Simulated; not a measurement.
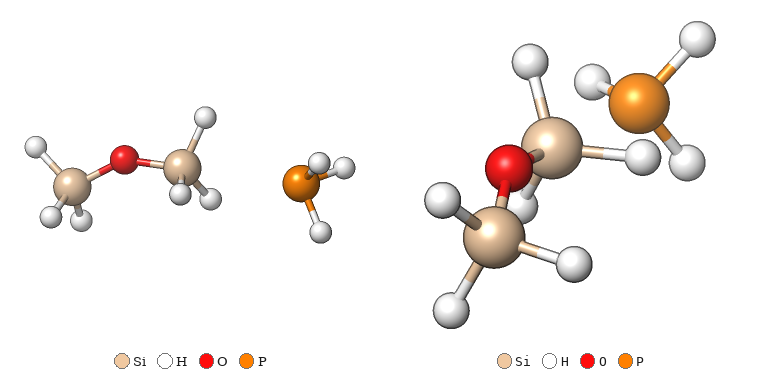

Two views of one molecule.

The geometry was computed by an optimisation with PBE0-D4/def2-TZVP.

### Which formula does it have?

H9OPSi2, 13 atoms: 9 hydrogen, 1 oxygen, 1 phosphorus and 2 silicon. Judged by distances it falls into 2 fragments: H6OSi2, PH3.

### Count the bonded pairs by element.

6 Si–H, 3 P–H, 2 O–Si. Sticks follow a distance rule.

Time and hardware: the PBE0-D4/def2-TZVP run behind this (13 atoms in its input) took 1.7 min (wall time) on 8 threads of Arm Neoverse V2. The host was shared, and the program was a development build.
